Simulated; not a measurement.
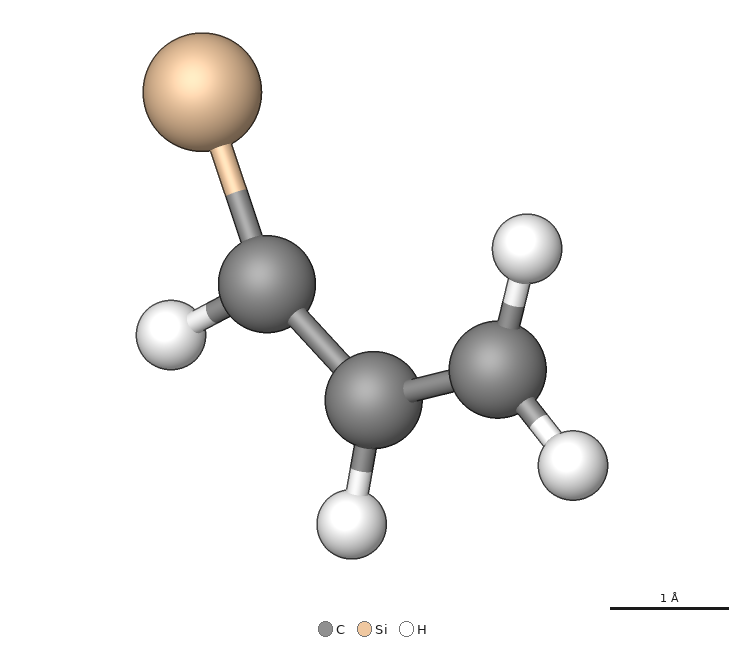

Starting geometry of the run.

Input file:

```yaml
crystal:
  periodic: [false, false, false]
  atoms:
    - {symbol: C, position_ang: [0.124921, 1.344847, -0.067751]}
    - {symbol: C, position_ang: [0.487794, 0.038637, -0.153815]}
    - {symbol: C, position_ang: [-0.360146, -1.095896, 0.136291]}
    - {symbol: Si, position_ang: [-1.868302, -1.791648, 0.624262]}
    - {symbol: H, position_ang: [0.838711, 2.146551, -0.308788]}
    - {symbol: H, position_ang: [-0.888558, 1.646134, 0.243632]}
    - {symbol: H, position_ang: [1.522210, -0.184184, -0.473561]}
    - {symbol: H, position_ang: [0.143368, -2.104441, -0.000271]}
basis:
  gaussian: {orbitals: def2-TZVP}
hamiltonian: {xc: pbe0, dispersion: d4}
relax: {f_tol: 0.005, max_steps: 200}
```

It was started with:

```sh
dft run in.yaml --threads 2 --pin off --events-out ev --progress --plain --max-ram 4352MiB
```

Output (its end):

```
mean field -11044.74394008 eV, -405.8868534016 hartree, gradient 1.6e-5 eV, S^2 0.000000; 1 other end points of the search recorded, 0 dependent functions left out
the calculation of the forces begins
reference -11044.74396809 eV, -405.8868544308 hartree; 18, 18 occupied and 136, 136 virtual orbitals, 984 factors
Total energy: -11044.88865807 eV, -405.8921716895 hartree
Atom 0 at     0.127961     1.330909    -0.068483 Å, force     0.001141     0.000471    -0.000193 eV/Å
Atom 1 at     0.485893     0.045134    -0.153390 Å, force    -0.000499    -0.001646     0.000159 eV/Å
Atom 2 at    -0.366714    -1.074504     0.137901 Å, force    -0.001611    -0.000613     0.000463 eV/Å
Atom 3 at    -1.831733    -1.793214     0.612796 Å, force     0.000507     0.000345    -0.000167 eV/Å
Atom 4 at     0.829213     2.121160    -0.305211 Å, force    -0.001481    -0.000456     0.000337 eV/Å
Atom 5 at    -0.869661     1.626490     0.238158 Å, force     0.000802     0.000407    -0.000262 eV/Å
Atom 6 at     1.502551    -0.179284    -0.467527 Å, force     0.001031     0.001277    -0.000294 eV/Å
Atom 7 at     0.122487    -2.076691     0.005754 Å, force     0.000110     0.000215    -0.000045 eV/Å
Dipole moment:    -0.014988    -0.041324     0.005593 e Å
```

Time and hardware: the PBE0-D4/def2-TZVP run behind this (8 atoms in its input) needed 22 s of wall time on 2 threads of AMD EPYC 7B13. The host was shared, and the program was a development build.
